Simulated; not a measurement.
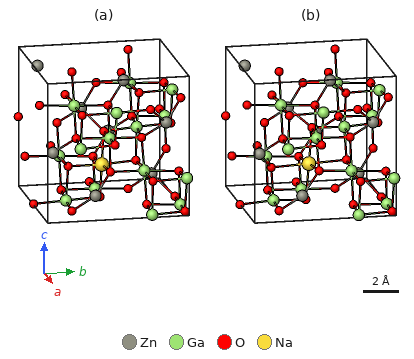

The structure of a defect cell of composition Zn8Ga15O32Na before (left) and after (right) a relaxation, at one scale.

The picture is a ball-and-stick view of the cell of the calculation (origin shifted), seen slightly off an axis.

Method: DFT, PBEsol, PAW, plane waves. Settings: plane-wave cutoff 420 eV; k-point mesh 1 × 1 × 1; mesh shifted by (0.25, 0.25, 0.25); collinear spin; atoms relaxed in a fixed cell; force threshold 0.03 eV/Å; at most 80 steps.

Describe what moved and what it gained.

Answer. An O atom moves most: 0.25 Å roughly along [1 1 3]. Largest moves by element: O 0.25 Å, Zn 0.07 Å, Ga 0.07 Å, Na 0.06 Å. The cell doesn't change. Near-neighbour distances that change, for instance: Na–O 1.956 → 2.203 Å, Na–O 1.994 → 2.203 Å, Na–O 2.032 → 2.204 Å, Ga–O 2.047 → 1.946 Å. Bond angles that change, for instance: O–Ga–O 82.9° → 96.0°, O–Ga–O 84.1° → 96.0°, O–Ga–O 84.6° → 96.0°. After 4 geometry steps the energy has fallen by 1.964 eV per cell of the calculation. Largest force component: 2.9 eV/Å at the start, 0.015 eV/Å at the end. The run took 6 s on 1 × NVIDIA GB200 with 8 threads of Arm Neoverse-V2, peak memory 1.9 GiB.

Limits of the set-up: the periodic images lie only 8.3 Å apart, so the values are limited by the cell's size.
